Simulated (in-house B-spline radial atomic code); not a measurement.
# Po¹⁹⁺: excited configurations in jj coupling

Aim: the energies of several excited configurations of Po¹⁹⁺ above a reference configuration, each from its own self-consistent run.

The numbers are computed with in-house B-spline radial atomic code version 1 (Dirac-Hartree-Fock, average of configuration, Fermi nucleus, basis-set limit), except any that are marked as measured or tabulated.

## 1. The system

| Item | Value |
| --- | --- |
| element | polonium (Z = 84) |
| charge | +19 |
| electrons | 65 |
| configuration | 1s2 2s2 2p6 3s2 3p6 3d10 4s2 4p6 4d10 4f14 5s2 5p-2 5p+1 |
| Hamiltonian | Dirac-Coulomb |
| nucleus | Fermi, rms radius 5.563 fm |

In configurations, a minus sign after the shell means j = l − 1/2 and a plus sign j = l + 1/2; the count of electrons follows.

Settings, as recorded:

```ini
Z = 84
electrons = 65.0
configuration = 1s2 2s2 2p6 3s2 3p6 3d10 4s2 4p6 4d10 4f14 5s2 5p-2 5p+1
hamiltonian = dirac
method = hf
spin_polarised = False
nucleus = fermi
rms_radius = 5.5628
mass_number = 209
atomic_mass = 208.982430361
speed_of_light = 137.035999084
```

This reference run was done before. Its total energy is -22101.666984 hartree, and its levels are (the highest eight at most):

| orbital | occupation | energy (eV) | <r> (bohr) |
| --- | --- | --- | --- |
| 4p3/2 | 4 | -1157.70 | 0.4021 |
| 4d3/2 | 4 | -935.67 | 0.4035 |
| 4d5/2 | 6 | -908.30 | 0.4136 |
| 4f5/2 | 6 | -618.31 | 0.4123 |
| 4f7/2 | 8 | -611.69 | 0.4172 |
| 5s1/2 | 2 | -570.68 | 0.7584 |
| 5p1/2 | 2 | -518.07 | 0.7860 |
| 5p3/2 | 1 | -483.52 | 0.8407 |

## 2. Configuration 1s2 2s2 2p6 3s2 3p6 3d10 4s2 4p6 4d10 4f-6 4f+7 5s2 5p+3 8d+1

Settings: those of step 1 with these lines changed.

```diff
@@ -2,3 +2,3 @@
 electrons = 65.0
-configuration = 1s2 2s2 2p6 3s2 3p6 3d10 4s2 4p6 4d10 4f14 5s2 5p-2 5p+1
+configuration = 1s2 2s2 2p6 3s2 3p6 3d10 4s2 4p6 4d10 4f-6 4f+7 5s2 5p+3 8d+1
 hamiltonian = dirac
```

Results of the run (chosen fields of its result record, rounded):

```text
{
  "status": "converged",
  "iterations": 10,
  "energy [hartree]": {"total": -22081.0032996, "kinetic": 25919.4110473, "nuclear": -54934.1915966, "coulomb": 7311.81757687, "exact_exchange": -378.040327146},
  "breit [hartree]": {"gaunt": 30.09489, "retardation": -3.185534, "frequency_dependence": -0.6378434},
  "qed [hartree]": {"self_energy": 23.13285, "uehling": -5.066546, "wichmann_kroll": 0.2408979},
  "total_with_corrections [hartree]": -22036.3901174,
  "orbitals [hartree, bohr; first row names the columns]": [
    ["name", "occ", "eps", "<r>"],
    ["1s1/2", 2.0, -3462.6181, 0.015539],
    ["2s1/2", 2.0, -645.08251, 0.064635],
    ["2p1/2", 2.0, -619.66276, 0.052979],
    ["2p3/2", 4.0, -529.26341, 0.062103],
    ["3s1/2", 2.0, -172.39631, 0.16773],
    ["3p1/2", 2.0, -160.96453, 0.15859],
    ["3p3/2", 4.0, -140.37283, 0.175],
    ["3d3/2", 4.0, -121.98007, 0.15208],
    ["3d5/2", 6.0, -117.62995, 0.157],
    ["4s1/2", 2.0, -54.381028, 0.3673],
    ["4p1/2", 2.0, -49.308593, 0.36834],
    ["4p3/2", 4.0, -44.062374, 0.39988],
    ["4d3/2", 4.0, -35.883962, 0.40028],
    ["4d5/2", 6.0, -34.819467, 0.41077],
    ["4f5/2", 6.0, -24.240124, 0.40558],
    ["4f7/2", 7.0, -23.984801, 0.4111],
    ["5s1/2", 2.0, -21.947958, 0.74853],
    ["5p3/2", 3.0, -18.627174, 0.82624],
    ["8d5/2", 1.0, -4.3394446, 3.3327]
  ],
  "sum_r [bohr^k]": {"-1": 654.0495, "1": 23.17384, "2": 22.29051},
  "energy_minus_base [hartree]": 20.6636846,
  "energy_minus_base_with_corrections [hartree]": 20.6443508
}
```

Wall time 1.3 s (1 thread, shared host).

energy_minus_base is the energy less that of the reference run.

## 3. 1s2 2s2 2p6 3s2 3p6 3d10 4s2 4p6 4d10 4f-6 4f+7 5s2 5p-1 5p+2 9p-1

Settings: those of step 2 with these lines changed.

```diff
@@ -2,3 +2,3 @@
 electrons = 65.0
-configuration = 1s2 2s2 2p6 3s2 3p6 3d10 4s2 4p6 4d10 4f-6 4f+7 5s2 5p+3 8d+1
+configuration = 1s2 2s2 2p6 3s2 3p6 3d10 4s2 4p6 4d10 4f-6 4f+7 5s2 5p-1 5p+2 9p-1
 hamiltonian = dirac
```

From the record:

```text
{
  "status": "converged",
  "iterations": 11,
  "energy [hartree]": {"total": -22081.7702765, "kinetic": 25924.0927318, "nuclear": -54939.521211, "coulomb": 7311.06036844, "exact_exchange": -377.40216569},
  "breit [hartree]": {"gaunt": 30.10916, "retardation": -3.185568, "frequency_dependence": -0.6353733},
  "qed [hartree]": {"self_energy": 23.13255, "uehling": -5.067221, "wichmann_kroll": 0.2409346},
  "total_with_corrections [hartree]": -22037.1413484,
  "orbitals [hartree, bohr; first row names the columns]": [
    ["name", "occ", "eps", "<r>"],
    ["1s1/2", 2.0, -3462.5778, 0.015539],
    ["2s1/2", 2.0, -645.07496, 0.064636],
    ["2p1/2", 2.0, -619.67241, 0.052978],
    ["2p3/2", 4.0, -529.24775, 0.062104],
    ["3s1/2", 2.0, -172.39359, 0.16773],
    ["3p1/2", 2.0, -160.98411, 0.15857],
    ["3p3/2", 4.0, -140.36164, 0.17502],
    ["3d3/2", 4.0, -121.98348, 0.15208],
    ["3d5/2", 6.0, -117.62472, 0.157],
    ["4s1/2", 2.0, -54.37854, 0.36738],
    ["4p1/2", 2.0, -49.346594, 0.3682],
    ["4p3/2", 4.0, -44.046461, 0.40007],
    ["4d3/2", 4.0, -35.898001, 0.40054],
    ["4d5/2", 6.0, -34.813756, 0.41082],
    ["4f5/2", 6.0, -24.249657, 0.40596],
    ["4f7/2", 7.0, -23.982935, 0.41114],
    ["5s1/2", 2.0, -21.978911, 0.74835],
    ["5p1/2", 1.0, -20.064671, 0.77426],
    ["5p3/2", 2.0, -18.672121, 0.82655],
    ["9p1/2", 1.0, -3.7306918, 4.0147]
  ],
  "sum_r [bohr^k]": {"-1": 654.113, "1": 23.8088, "2": 27.75015},
  "energy_minus_base [hartree]": 19.8967076,
  "energy_minus_base_with_corrections [hartree]": 19.8931198
}
```

Run time: 1.4 s. Hardware: 1 thread, shared host.

## 4. Configuration 1s2 2s2 2p6 3s2 3p6 3d10 4s2 4p6 4d-4 4d+5 4f14 5s2 5p-1 5p+2 8d-1

Settings, as recorded:

```ini
Z = 84
electrons = 65.0
configuration = 1s2 2s2 2p6 3s2 3p6 3d10 4s2 4p6 4d-4 4d+5 4f14 5s2 5p-1 5p+2 8d-1
hamiltonian = dirac
method = hf
spin_polarised = False
nucleus = fermi
rms_radius = 5.5628
mass_number = 209
atomic_mass = 208.982430361
speed_of_light = 137.035999084
```

From the record:

```text
{
  "status": "converged",
  "iterations": 10,
  "energy [hartree]": {"total": -22071.5248873, "kinetic": 25913.195366, "nuclear": -54920.3252864, "coulomb": 7312.09631676, "exact_exchange": -376.491283671},
  "breit [hartree]": {"gaunt": 30.07623, "retardation": -3.17991, "frequency_dependence": -0.6350662},
  "qed [hartree]": {"self_energy": 23.13177, "uehling": -5.067397, "wichmann_kroll": 0.2409424},
  "total_with_corrections [hartree]": -22026.9238641,
  "orbitals [hartree, bohr; first row names the columns]": [
    ["name", "occ", "eps", "<r>"],
    ["1s1/2", 2.0, -3462.8094, 0.015539],
    ["2s1/2", 2.0, -645.2277, 0.064629],
    ["2p1/2", 2.0, -619.86446, 0.052972],
    ["2p3/2", 4.0, -529.39107, 0.062094],
    ["3s1/2", 2.0, -172.34596, 0.16769],
    ["3p1/2", 2.0, -160.94171, 0.15852],
    ["3p3/2", 4.0, -140.31954, 0.17497],
    ["3d3/2", 4.0, -121.96066, 0.15199],
    ["3d5/2", 6.0, -117.5979, 0.15716],
    ["4s1/2", 2.0, -54.266225, 0.36742],
    ["4p1/2", 2.0, -49.262703, 0.36826],
    ["4p3/2", 4.0, -43.899323, 0.40022],
    ["4d3/2", 4.0, -35.828589, 0.40061],
    ["4d5/2", 5.0, -34.809795, 0.41061],
    ["4f5/2", 6.0, -24.164441, 0.40638],
    ["4f7/2", 8.0, -23.849972, 0.41153],
    ["5s1/2", 2.0, -21.919143, 0.74847],
    ["5p1/2", 1.0, -20.030298, 0.77263],
    ["5p3/2", 2.0, -18.612107, 0.8267],
    ["8d3/2", 1.0, -4.3711238, 3.3074]
  ],
  "sum_r [bohr^k]": {"-1": 653.8844, "1": 23.10655, "2": 22.02636},
  "energy_minus_base [hartree]": 30.1420969,
  "energy_minus_base_with_corrections [hartree]": 30.1106041
}
```

It took 1.4 s on 1 thread, shared host.

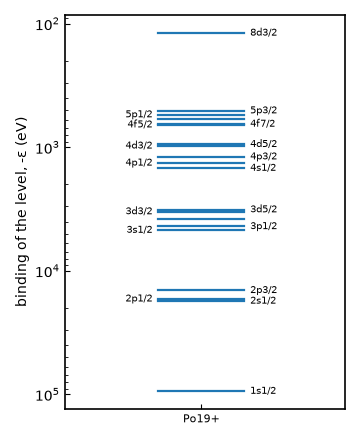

Orbital energies of this run on a logarithmic scale.

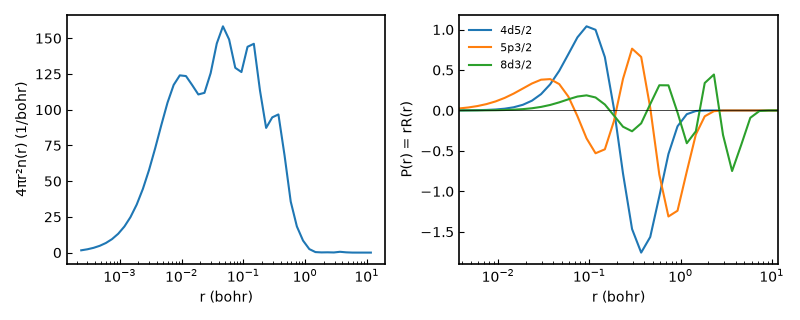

Radial density (left) and the radial functions of 4d5/2, 5p3/2, 8d3/2 (right).

Clear maxima of the radial density (full grid of the record): 0.0094, 0.047, 0.15, 0.37, 2.3, 3.7 bohr.

X-ray form factor of the spherical density:

| sinθ/λ (1/Å) | f (electrons) |
| --- | --- |
| 0 | 65.000 |
| 0.1 | 63.648 |
| 0.2 | 61.218 |
| 0.3 | 58.179 |
| 0.4 | 54.247 |
| 0.6 | 45.769 |
| 0.8 | 37.830 |
| 1 | 31.315 |
| 1.4 | 22.299 |
| 1.8 | 17.294 |
| 2.5 | 12.996 |
| 4 | 7.268 |
| 6 | 4.581 |

## 5. Configuration 1s2 2s2 2p6 3s2 3p6 3d10 4s2 4p6 4d10 4f14 5s2 5p-1 5p+1 6p+1

Settings, as recorded:

```ini
Z = 84
electrons = 65.0
configuration = 1s2 2s2 2p6 3s2 3p6 3d10 4s2 4p6 4d10 4f14 5s2 5p-1 5p+1 6p+1
hamiltonian = dirac
method = hf
spin_polarised = False
nucleus = fermi
rms_radius = 5.5628
mass_number = 209
atomic_mass = 208.982430361
speed_of_light = 137.035999084
```

From the record:

```text
{
  "status": "converged",
  "iterations": 14,
  "energy [hartree]": {"total": -22092.826519, "kinetic": 25932.9823234, "nuclear": -55028.157057, "coulomb": 7382.45794343, "exact_exchange": -380.109728849},
  "breit [hartree]": {"gaunt": 30.08969, "retardation": -3.182419, "frequency_dependence": -0.6340408},
  "qed [hartree]": {"self_energy": 23.12804, "uehling": -5.06674, "wichmann_kroll": 0.2409104},
  "total_with_corrections [hartree]": -22048.2166441,
  "orbitals [hartree, bohr; first row names the columns]": [
    ["name", "occ", "eps", "<r>"],
    ["1s1/2", 2.0, -3461.497, 0.015539],
    ["2s1/2", 2.0, -643.90784, 0.064632],
    ["2p1/2", 2.0, -618.52406, 0.052974],
    ["2p3/2", 4.0, -528.08183, 0.0621],
    ["3s1/2", 2.0, -171.14829, 0.16774],
    ["3p1/2", 2.0, -159.73134, 0.15857],
    ["3p3/2", 4.0, -139.12833, 0.17506],
    ["3d3/2", 4.0, -120.72958, 0.15207],
    ["3d5/2", 6.0, -116.41307, 0.15706],
    ["4s1/2", 2.0, -53.297873, 0.36845],
    ["4p1/2", 2.0, -48.253965, 0.36942],
    ["4p3/2", 4.0, -43.026102, 0.40164],
    ["4d3/2", 4.0, -34.850284, 0.40285],
    ["4d5/2", 6.0, -33.856274, 0.41309],
    ["4f5/2", 6.0, -23.189468, 0.41095],
    ["4f7/2", 8.0, -22.953705, 0.41606],
    ["5s1/2", 2.0, -21.236431, 0.75419],
    ["5p1/2", 1.0, -19.41866, 0.78028],
    ["5p3/2", 1.0, -16.809662, 1.0806],
    ["6p3/2", 1.0, -11.409283, 1.2039]
  ],
  "sum_r [bohr^k]": {"-1": 655.1681, "1": 20.95772, "2": 11.71557},
  "energy_minus_base [hartree]": 8.84046512,
  "energy_minus_base_with_corrections [hartree]": 8.81782409
}
```

Wall time 1.6 s (1 thread, shared host).

## 6. Run with 1s2 2s2 2p6 3s2 3p6 3d10 4s2 4p6 4d10 4f14 5s2 5p-1 5p+1 5f-1

Settings: those of step 5 with these lines changed.

```diff
@@ -2,3 +2,3 @@
 electrons = 65.0
-configuration = 1s2 2s2 2p6 3s2 3p6 3d10 4s2 4p6 4d10 4f14 5s2 5p-1 5p+1 6p+1
+configuration = 1s2 2s2 2p6 3s2 3p6 3d10 4s2 4p6 4d10 4f14 5s2 5p-1 5p+1 5f-1
 hamiltonian = dirac
```

From the record:

```text
{
  "status": "converged",
  "iterations": 10,
  "energy [hartree]": {"total": -22093.7935335, "kinetic": 25933.4866573, "nuclear": -55044.6502651, "coulomb": 7397.56728367, "exact_exchange": -380.197209376},
  "breit [hartree]": {"gaunt": 30.08209, "retardation": -3.180937, "frequency_dependence": -0.6332852},
  "qed [hartree]": {"self_energy": 23.12626, "uehling": -5.066652, "wichmann_kroll": 0.2409057},
  "total_with_corrections [hartree]": -22049.190722,
  "orbitals [hartree, bohr; first row names the columns]": [
    ["name", "occ", "eps", "<r>"],
    ["1s1/2", 2.0, -3461.2925, 0.015538],
    ["2s1/2", 2.0, -643.67303, 0.064631],
    ["2p1/2", 2.0, -618.29692, 0.052973],
    ["2p3/2", 4.0, -527.84651, 0.062099],
    ["3s1/2", 2.0, -170.89028, 0.16775],
    ["3p1/2", 2.0, -159.48027, 0.15857],
    ["3p3/2", 4.0, -138.86765, 0.17506],
    ["3d3/2", 4.0, -120.48378, 0.15208],
    ["3d5/2", 6.0, -116.15391, 0.15706],
    ["4s1/2", 2.0, -53.057113, 0.36855],
    ["4p1/2", 2.0, -48.01886, 0.36951],
    ["4p3/2", 4.0, -42.786859, 0.40185],
    ["4d3/2", 4.0, -34.621211, 0.40303],
    ["4d5/2", 6.0, -33.621748, 0.4133],
    ["4f5/2", 6.0, -22.970728, 0.41131],
    ["4f7/2", 8.0, -22.717026, 0.41656],
    ["5s1/2", 2.0, -21.040148, 0.75633],
    ["5p1/2", 1.0, -19.24967, 0.78293],
    ["5p3/2", 1.0, -17.885683, 0.83773],
    ["5f5/2", 1.0, -11.151393, 1.0587]
  ],
  "sum_r [bohr^k]": {"-1": 655.3645, "1": 20.58606, "2": 10.67836},
  "energy_minus_base [hartree]": 7.87345064,
  "energy_minus_base_with_corrections [hartree]": 7.8437462
}
```

Wall time 1 s (1 thread, shared host).

## 7. 1s2 2s2 2p6 3s2 3p6 3d10 4s2 4p6 4d10 4f14 5s2 5p+3

Settings: those of step 6 with these lines changed.

```diff
@@ -2,3 +2,3 @@
 electrons = 65.0
-configuration = 1s2 2s2 2p6 3s2 3p6 3d10 4s2 4p6 4d10 4f14 5s2 5p-1 5p+1 5f-1
+configuration = 1s2 2s2 2p6 3s2 3p6 3d10 4s2 4p6 4d10 4f14 5s2 5p+3
 hamiltonian = dirac
```

From the record:

```text
{
  "status": "converged",
  "iterations": 10,
  "energy [hartree]": {"total": -22099.0768824, "kinetic": 25935.9459662, "nuclear": -55060.5041512, "coulomb": 7407.06999458, "exact_exchange": -381.588691995},
  "breit [hartree]": {"gaunt": 30.08887, "retardation": -3.184605, "frequency_dependence": -0.6373684},
  "qed [hartree]": {"self_energy": 23.12906, "uehling": -5.065918, "wichmann_kroll": 0.2408684},
  "total_with_corrections [hartree]": -22054.4715169,
  "orbitals [hartree, bohr; first row names the columns]": [
    ["name", "occ", "eps", "<r>"],
    ["1s1/2", 2.0, -3461.0951, 0.015539],
    ["2s1/2", 2.0, -643.50602, 0.064633],
    ["2p1/2", 2.0, -618.09943, 0.052976],
    ["2p3/2", 4.0, -527.68883, 0.0621],
    ["3s1/2", 2.0, -170.76949, 0.16775],
    ["3p1/2", 2.0, -159.32838, 0.1586],
    ["3p3/2", 4.0, -138.7615, 0.17505],
    ["3d3/2", 4.0, -120.3403, 0.15208],
    ["3d5/2", 6.0, -116.03291, 0.15707],
    ["4s1/2", 2.0, -52.94783, 0.36843],
    ["4p1/2", 2.0, -47.860397, 0.36968],
    ["4p3/2", 4.0, -42.698445, 0.40166],
    ["4d3/2", 4.0, -34.482565, 0.40291],
    ["4d5/2", 6.0, -33.511272, 0.41348],
    ["4f5/2", 6.0, -22.827225, 0.41136],
    ["4f7/2", 8.0, -22.605021, 0.41699],
    ["5s1/2", 2.0, -21.02593, 0.75848],
    ["5p3/2", 3.0, -17.791788, 0.83978]
  ],
  "sum_r [bohr^k]": {"-1": 655.5532, "1": 20.43407, "2": 10.31608},
  "energy_minus_base [hartree]": 2.59010167,
  "energy_minus_base_with_corrections [hartree]": 2.56295129
}
```

Wall time 0.92 s (1 thread, shared host).

## 8. All configurations in order

| net move | configuration | energy above the reference (eV) | with Breit, QED, recoil (eV) | largest <r> (bohr) |
| --- | --- | --- | --- | --- |
| 2×5p1/2 → 2×5p3/2 | 1s2 2s2 2p6 3s2 3p6 3d10 4s2 4p6 4d10 4f14 5s2 5p+3 | 70.480 | 69.741 | 0.840 |
| 5p1/2 → 5f5/2 | 1s2 2s2 2p6 3s2 3p6 3d10 4s2 4p6 4d10 4f14 5s2 5p-1 5p+1 5f-1 | 214.25 | 213.44 | 1.06 |
| 5p1/2 → 6p3/2 | 1s2 2s2 2p6 3s2 3p6 3d10 4s2 4p6 4d10 4f14 5s2 5p-1 5p+1 6p+1 | 240.56 | 239.95 | 1.20 |
| 4f7/2, 5p1/2 → 5p3/2, 9p1/2 | 1s2 2s2 2p6 3s2 3p6 3d10 4s2 4p6 4d10 4f-6 4f+7 5s2 5p-1 5p+2 9p-1 | 541.42 | 541.32 | 4.01 |
| 4f7/2, 2×5p1/2 → 2×5p3/2, 8d5/2 | 1s2 2s2 2p6 3s2 3p6 3d10 4s2 4p6 4d10 4f-6 4f+7 5s2 5p+3 8d+1 | 562.29 | 561.76 | 3.33 |
| 4d5/2, 5p1/2 → 5p3/2, 8d3/2 | 1s2 2s2 2p6 3s2 3p6 3d10 4s2 4p6 4d-4 4d+5 4f14 5s2 5p-1 5p+2 8d-1 | 820.21 | 819.35 | 3.31 |

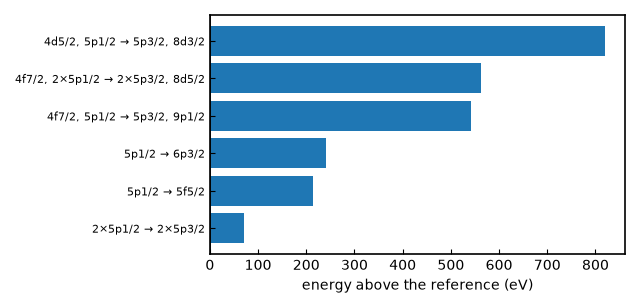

The configurations in order of energy, labelled by the net move of electrons.

What this shows: The energies run from 70.480 eV (2×5p1/2 → 2×5p3/2) to 820.21 eV (4d5/2, 5p1/2 → 5p3/2, 8d3/2). Koopmans' estimate of the ionisation threshold is 483.52 eV; 3 configurations exceed it by over 2 % and could autoionise. Two partly filled shells share a symmetry and can mix in the average, which may lower the energy, for: 5p1/2 → 6p3/2; 4f7/2, 5p1/2 → 5p3/2, 9p1/2. These are averages over configurations, without correlation, not spectroscopic levels.
